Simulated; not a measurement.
# Metal on semiconductor: Si/ZnS/CoSi2, part 3 of 6

Wanted: barrier heights, local density of states and T(E) for Si/ZnS/CoSi2. The semiconductor is Si diamond(111), undoped, with its far face capped by hydrogen, and the metal is CoSi2 fluorite(111) turned by 180 degrees (type B), with ZnS wurtzite(0001) between them (whole bilayers). After relaxation the nearest pair at the metal is Si–Zn at 2.43 Å, along the normal. The common net has a side of 3.85 Å, which strains the semiconductor by -0.5 %, the layer between by +0.0 % and the metal by +1.6 %, against typed lattice constants near PBE's. The first steps treat the bulk crystals alone.

PBE DFT, plane waves, PAW files (the session's first sound run).

So far: Starting point; Layer spacing of the electrode, 6 atoms; Layer spacing of the electrode, 9 atoms.

### Step 4. Relaxation

System of this step: Si/ZnS/CoSi2. The cell holds 16 atoms: 9 Si, 2 S, 2 Zn, 2 Co and 1 H. Its edges and angles: a = 3.850 Å, b = 3.850 Å, c = 35.475 Å, α = 90.0°, β = 90.0°, γ = 120.0°. Vacuum lies along c.

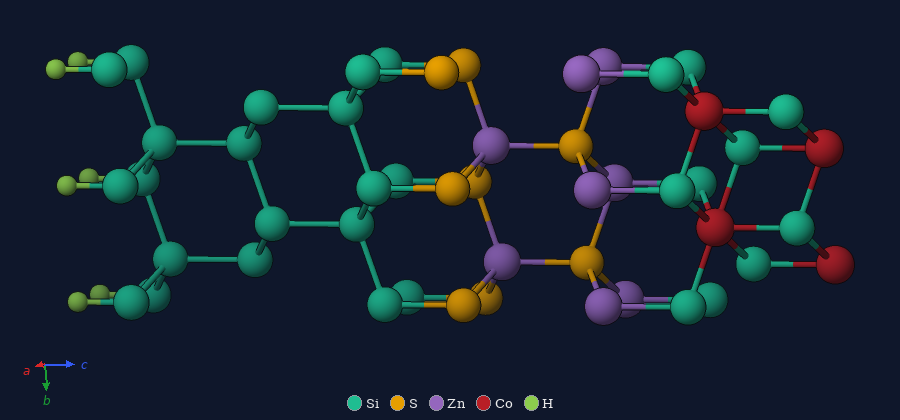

The cell of this step (silicon teal, sulfur orange, zinc purple, cobalt red, hydrogen green). 1×2×1 cells are drawn. Some periodic images of atoms are drawn too.

The bonds at the contact set its dipole, and with it the barrier heights, so the interface is relaxed first in a short slab. The dipole correction removes the field between the unlike outer faces.

input.yaml reads:

```yaml
crystal:
  lattice:
    - [3.85, 0.0, 0.0]
    - [-1.925, 3.3341978046, 0.0]
    - [0.0, 0.0, 35.4753009112]
  atoms:
    - { symbol: Si, position: [0.0, 0.0, 0.2255090103] }
    - { symbol: Si, position: [0.33333333, 0.66666667, 0.2478366706] }
    - { symbol: Si, position: [0.33333333, 0.66666667, 0.3148196514] }
    - { symbol: Si, position: [0.66666667, 0.33333333, 0.3371473117] }
    - { symbol: Si, position: [0.66666667, 0.33333333, 0.4041302925] }
    - { symbol: Si, position: [0.0, 0.0, 0.4264579528] }
    - { symbol: S, position: [0.0, 0.0, 0.4887548169] }
    - { symbol: Zn, position: [0.33333333, 0.66666667, 0.5106328554] }
    - { symbol: S, position: [0.33333333, 0.66666667, 0.5776899329] }
    - { symbol: Zn, position: [0.0, 0.0, 0.5995679714] }
    - { symbol: Si, position: [0.0, 0.0, 0.666656902] }
    - { symbol: Co, position: [0.66666667, 0.33333333, 0.6882237195] }
    - { symbol: Si, position: [0.33333333, 0.66666667, 0.709790537] }
    - { symbol: Si, position: [0.66666667, 0.33333333, 0.7529241721] }
    - { symbol: Co, position: [0.33333333, 0.66666667, 0.7744909897] }
    - { symbol: H, position: [0.0, 0.0, 0.1832260709] }
kpoints:
  mp_grid: { grid: [8, 8, 1] }
scf:
  occupations: { method: fermi_dirac, width: 0.1 }
  max_iter: 150
hamiltonian:
  xc: pbe
efield:
  axis: 3
  dipole_correction: true
relax:
  f_tol: 0.04
  max_steps: 60
output:
  forces: true
```

Launch:

```
$ dft run input.yaml --threads 8 --pin off --max-ram 24576MiB --backend cpu --events-out ev --progress --plain --runs-dir out
```

Numbers of over 12 decimals in the logs are rounded to 6 here.

The log of the run:

```text
[...]
Crystal: 16 atoms, lattice volume = 455.384 Å³
Basis set: ecut = 420 eV, 8927 PW (Γ), exchange–correlation on 54×54×480 points (8 copies of the dense FFT grid, shifted against one another)
Bands: 70, of which v1, the nominal top of the filled ones, is band 54 counted from 1 (53 counted from 0)
Symmetry: 6 space group operations
[...]
k-points: 10 of 64 (time reversal used)
[...]
SCF iter   1: F=—  HF=-24434.546381 eV  |F-HF|=—  |Δ(HF+E_count)|=         —  Δρ=5.67e-3  dr2=2.16e0  ethr=1.77e-3  p=-0.015 e·Å  D=-5.95e-3 V/Å  ΔV_dip=0.21 eV  dr2_dipole=1.26e0  V_vac-E_F(+/−)=3.81/3.59 eV  ⟨swp⟩=9.1  Hψ=3690  notcnv=0  defer=5
efield: sawtooth ramp at fractional position 0.9289 (placed from the atoms, in the widest stretch of the axis that holds none; the zero of the levels goes with the place), width 0.1000; the density the first Hamiltonian is built on has a dipole p = -0.015 e·Å; the dipole correction subtracts the counter field D = -5.95e-3 V/Å, which shifts the + side's vacuum level by +0.21 eV against the − side's; the planar-averaged density in the ramp window peaks in size at 4.6e-5 e/Å³
[...]
SCF iter   2: F=—  HF=-24434.565125 eV  |F-HF|=—  |Δ(HF+E_count)|=   1.87e-2  Δρ=4.70e-3  dr2=6.46e-1  ethr=1.77e-3  p=0.044 e·Å  D=1.76e-2 V/Å  ΔV_dip=-0.62 eV  dr2_dipole=6.91e-3  V_vac-E_F(+/−)=3.89/4.52 eV  ⟨swp⟩=3.1  Hψ=1105  notcnv=0  defer=15
[...]
SCF iter   7: F=-24434.496760 eV  HF=-24434.496770 eV  |F-HF|=9.93e-6  |Δ(HF+E_count)|=   2.97e-5  Δρ=7.74e-5  dr2=3.58e-5  ethr=3.74e-8  p=-0.015 e·Å  D=-5.80e-3 V/Å  ΔV_dip=0.21 eV  dr2_dipole=2.25e-6  V_vac-E_F(+/−)=3.90/3.70 eV  ⟨swp⟩=5.0  Hψ=2498  notcnv=0
SCF 1 converged in 7 iterations: F = -24434.496760 eV  dr2 = 3.58e-5
[...]
relax step   1: F+E_penalty+E_count = -24434.49676001 eV  Δ(F+E_penalty+E_count) = +0.000e0 eV  max|allowed force component| = 1.362e0 eV/Å  Δτ_max = 0.0000 Å  (7 SCF iters, dr2 threshold 4.00e-5 eV, accepted)
[...]
SCF iter   1: F=—  HF=-24434.858574 eV  |F-HF|=—  |Δ(HF+E_count)|=         —  Δρ=1.44e-2  dr2=1.81e0  ethr=1.70e-3  p=-0.015 e·Å  D=-5.80e-3 V/Å  ΔV_dip=0.21 eV  dr2_dipole=4.32e-1  V_vac-E_F(+/−)=3.91/3.70 eV  ⟨swp⟩=1.1  Hψ=2818  notcnv=0  defer=12
efield: sawtooth ramp at fractional position 0.9289 (handed on by an earlier solve), width 0.1000; the density the first Hamiltonian is built on has a dipole p = -0.015 e·Å; the dipole correction subtracts the counter field D = -5.80e-3 V/Å, which shifts the + side's vacuum level by +0.21 eV against the − side's; the planar-averaged density in the ramp window peaks in size at 1.4e-5 e/Å³
[...]
SCF iter   2: F=—  HF=-24434.838153 eV  |F-HF|=—  |Δ(HF+E_count)|=   2.04e-2  Δρ=1.07e-2  dr2=6.16e-1  ethr=1.70e-3  p=-0.031 e·Å  D=-1.22e-2 V/Å  ΔV_dip=0.43 eV  dr2_dipole=1.64e-3  V_vac-E_F(+/−)=3.80/3.37 eV  ⟨swp⟩=3.0  Hψ=1267  notcnv=0  defer=11
[...]
SCF iter   8: F=-24434.785006 eV  HF=-24434.785019 eV  |F-HF|=1.25e-5  |Δ(HF+E_count)|=   3.77e-6  Δρ=6.17e-5  dr2=1.89e-5  ethr=1.68e-8  p=-0.011 e·Å  D=-4.49e-3 V/Å  ΔV_dip=0.16 eV  dr2_dipole=6.64e-7  V_vac-E_F(+/−)=3.96/3.80 eV  ⟨swp⟩=4.0  Hψ=2172  notcnv=0
SCF 2 converged in 8 iterations: F = -24434.785006 eV  dr2 = 1.89e-5
relax step   2: F+E_penalty+E_count = -24434.78500610 eV  Δ(F+E_penalty+E_count) = -2.882e-1 eV  max|allowed force component| = 6.773e-1 eV/Å  Δτ_max = 0.1184 Å  (8 SCF iters, dr2 threshold 1.00e-4 eV, accepted)
[...]
SCF iter   7: F=-24434.852568 eV  HF=-24434.852587 eV  |F-HF|=1.89e-5  |Δ(HF+E_count)|=   2.80e-5  Δρ=2.90e-5  dr2=2.30e-5  ethr=2.68e-8  p=-0.017 e·Å  D=-6.82e-3 V/Å  ΔV_dip=0.24 eV  dr2_dipole=9.16e-6  V_vac-E_F(+/−)=4.05/3.80 eV  ⟨swp⟩=4.0  Hψ=2884  notcnv=0
SCF 3 converged in 7 iterations: F = -24434.852568 eV  dr2 = 2.30e-5
relax step   3: F+E_penalty+E_count = -24434.85256784 eV  Δ(F+E_penalty+E_count) = -6.756e-2 eV  max|allowed force component| = 2.296e-1 eV/Å  Δτ_max = 0.1244 Å  (7 SCF iters, dr2 threshold 2.87e-5 eV, accepted)
[...]
relax step   4: F+E_penalty+E_count = -24434.85871898 eV  Δ(F+E_penalty+E_count) = -6.151e-3 eV  max|allowed force component| = 3.760e-2 eV/Å  Δτ_max = 0.0293 Å  (7 SCF iters, dr2 threshold 6.06e-6 eV, accepted)
[...]
SCF iter   4: F=-24434.858721 eV  HF=-24434.858721 eV  |F-HF|=1.44e-8  |Δ(HF+E_count)|=   2.46e-9  Δρ=3.11e-6  dr2=3.88e-8  ethr=9.35e-11  p=-0.017 e·Å  D=-6.73e-3 V/Å  ΔV_dip=0.24 eV  dr2_dipole=8.96e-10  V_vac-E_F(+/−)=4.05/3.82 eV  ⟨swp⟩=3.5  Hψ=2545  notcnv=0
SCF 5 converged in 4 iterations: F = -24434.858721 eV  dr2 = 3.88e-8
relax step   5: F+E_penalty+E_count = -24434.85872090 eV  Δ(F+E_penalty+E_count) = -1.914e-6 eV  max|allowed force component| = 3.757e-2 eV/Å  Δτ_max = 0.0000 Å  (4 SCF iters, accepted)
SCF converged after 4 iterations
Free energy (F): -24434.858721 eV
[...]
Internal energy: -24434.745197 eV  (E = F + TS)
E sigma→0 (E₀):  -24434.801959 eV
Entropy (-TS):   -0.113524 eV (-7.095 meV/atom)
Fermi energy:    3.462738 eV
Dipole field:    D = -0.006707 V/Å  (p = -0.016879 e·Å, saw-weighted, corrected)
Work function:   Φ+ = 4.0541 eV   Φ− = 3.8163 eV
Levels:          The Fermi level and band energies are counted from a zero that moves with the ramp; work functions are not
[...]
--- Forces (eV/Å), atoms counted from 1 ---
  atom   1  Si     0.00000000     0.00000000    -0.00623510
  atom   2  Si     0.00000000    -0.00000000     0.00324996
  atom   3  Si     0.00000000     0.00000000     0.00290435
  atom   4  Si    -0.00000000    -0.00000000     0.00169774
  atom   5  Si     0.00000000     0.00000000     0.00329402
  atom   6  Si    -0.00000000    -0.00000000     0.00097850
  atom   7  S      0.00000000     0.00000000    -0.03054667
  atom   8  Zn     0.00000000    -0.00000000    -0.00904182
  atom   9  S      0.00000000    -0.00000000     0.01325505
  atom  10  Zn     0.00000000     0.00000000     0.01997905
  atom  11  Si    -0.00000000     0.00000000     0.00608003
  atom  12  Co     0.00000000     0.00000000     0.00884074
  atom  13  Si     0.00000000     0.00000000     0.03756552
  atom  14  Si    -0.00000000    -0.00000000    -0.03626393
  atom  15  Co     0.00000000    -0.00000000    -0.00777714
  atom  16  H     -0.00000000    -0.00000000    -0.00797801
  max |Σ_I F_I| component: 2.29e-6 eV/Å
--- Relaxed structure (5 steps of the walk, 5 accepted, 0 SCFs on fresh bases) ---
  F+E_penalty+E_count = -24434.85872090 eV   max|allowed force component| = 3.757e-2 eV/Å
  atoms:
    - { symbol: Si, position: [2.2066702225357742e-17, -2.9490299091605727e-17, 0.228121] }
    - { symbol: Si, position: [0.333333, 0.666667, 0.249549] }
    - { symbol: Si, position: [0.333333, 0.666667, 0.316117] }
    - { symbol: Si, position: [0.666667, 0.333333, 0.337565] }
    - { symbol: Si, position: [0.666667, 0.333333, 0.404070] }
    - { symbol: Si, position: [1.5247646270256832e-17, -2.949029909160573e-17, 0.424071] }
    - { symbol: S, position: [1.6637178973264378e-17, -2.9490299091605727e-17, 0.487386] }
    - { symbol: Zn, position: [0.333333, 0.666667, 0.512302] }
    - { symbol: S, position: [0.333333, 0.666667, 0.576104] }
    - { symbol: Zn, position: [2.174714951550476e-17, -2.949029909160572e-17, 0.601946] }
    - { symbol: Si, position: [2.358412078911929e-17, -2.949029909160571e-17, 0.670382] }
    - { symbol: Co, position: [0.666667, 0.333333, 0.687153] }
    - { symbol: Si, position: [0.333333, 0.666667, 0.706429] }
    - { symbol: Si, position: [0.666667, 0.333333, 0.752475] }
    - { symbol: Co, position: [0.333333, 0.666667, 0.768472] }
    - { symbol: H, position: [2.190244771897051e-17, -2.949029909160573e-17, 0.185718] }
```

Wall time 15 s (8 threads of Arm Neoverse V2, shared host); peak memory 1.5 GiB.

This run has no spin polarisation although its electron count is odd.

Relaxation path:

```
step  energy less that of the first step (eV)  largest force component (eV/Å)
   1                                   0.0000                          1.3615
   2                                  -0.2882                          0.6773
   3                                  -0.3558                          0.2296
   4                                  -0.3620                          0.0376
   5                                  -0.3620                          0.0376
```

Forces are held to the 6 operations that the run works with; a distortion that breaks them can't arise in this run.

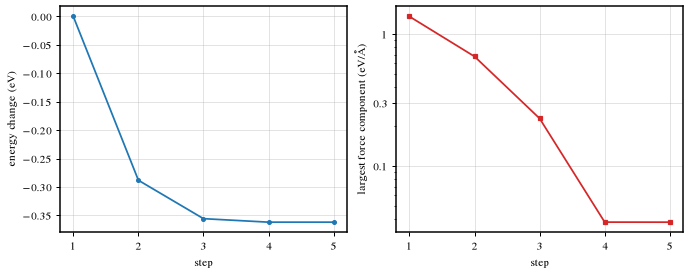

Energy and largest force along the relaxation.

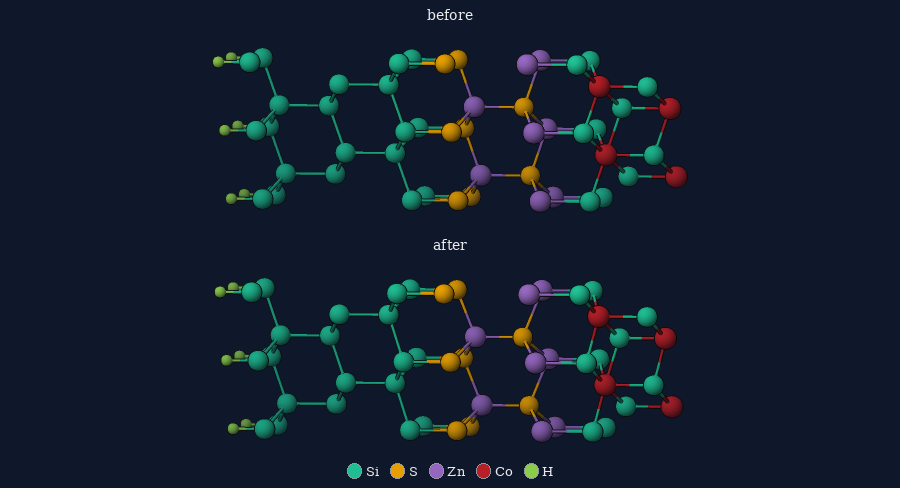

The structure before and after the relaxation, drawn at the same scale.

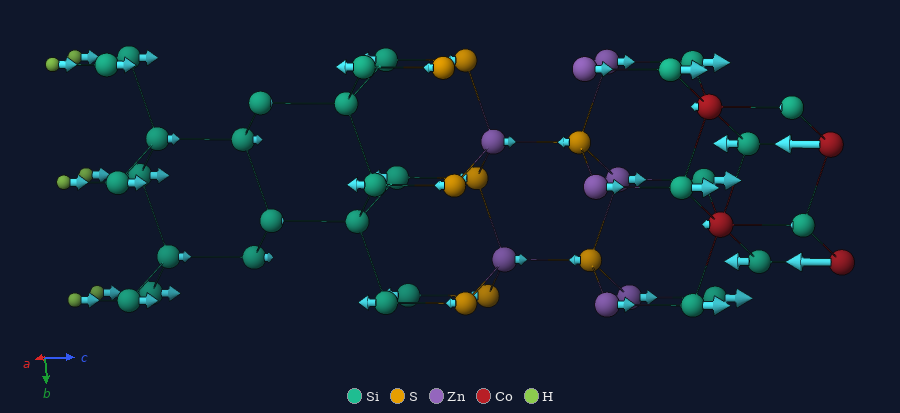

Displacements in the relaxation, exaggerated; the longest in the cell stands for 0.21 Å. 1×2×1 cells are drawn. Some periodic images of atoms are drawn too.

The atoms that moved most (Å):

```
atom     dx     dy      dz  length
Co15  0.000  0.000  -0.214   0.214
Si11  0.000  0.000   0.132   0.132
Si13  0.000  0.000  -0.119   0.119
 Si1  0.000  0.000   0.093   0.093
 H16  0.000  0.000   0.088   0.088
 Si6  0.000  0.000  -0.085   0.085
Zn10  0.000  0.000   0.084   0.084
 Si2  0.000  0.000   0.061   0.061
```

Final coordinates:

```cif
data_structure
_symmetry_space_group_name_H-M 'P 1'
_symmetry_Int_Tables_number 1
_cell_length_a 3.8500
_cell_length_b 3.8500
_cell_length_c 35.4753
_cell_angle_alpha 90.000
_cell_angle_beta 90.000
_cell_angle_gamma 120.000
_cell_volume 455.38
loop_
_atom_site_label
_atom_site_type_symbol
_atom_site_fract_x
_atom_site_fract_y
_atom_site_fract_z
_atom_site_occupancy
Si1 Si 0.00000 0.00000 0.22812 1
Si2 Si 0.33333 0.66667 0.24955 1
Si3 Si 0.33333 0.66667 0.31612 1
Si4 Si 0.66667 0.33333 0.33756 1
Si5 Si 0.66667 0.33333 0.40407 1
Si6 Si 0.00000 0.00000 0.42407 1
S7 S 0.00000 0.00000 0.48739 1
Zn8 Zn 0.33333 0.66667 0.51230 1
S9 S 0.33333 0.66667 0.57610 1
Zn10 Zn 0.00000 0.00000 0.60195 1
Si11 Si 0.00000 0.00000 0.67038 1
Co12 Co 0.66667 0.33333 0.68715 1
Si13 Si 0.33333 0.66667 0.70643 1
Si14 Si 0.66667 0.33333 0.75248 1
Co15 Co 0.33333 0.66667 0.76847 1
H16 H 0.00000 0.00000 0.18572 1
```

Numbers from this step:

- free energy: -24434.8587 eV
- Fermi energy: 3.463 eV
- work function, upper face: 4.054 eV
- work function, lower face: 3.816 eV
- dipole moment: -0.01688 e·Å
- dipole field: -0.006707 V/Å

The largest force component on a free atom ends at 0.038 eV/Å. The work functions of the outer faces are 3.82 and 4.05 eV.

[end of part 3 of 6]

[Logs are printed without paths, hosts, clocks, repeated set-up lines and the standing remarks that a program may print on its own settings, such as how far it seeks lower states.]

[Hosts, paths, dates, database ids (printed as entryN), source tags and the programs' standing remarks are cut or masked in the printed files.]
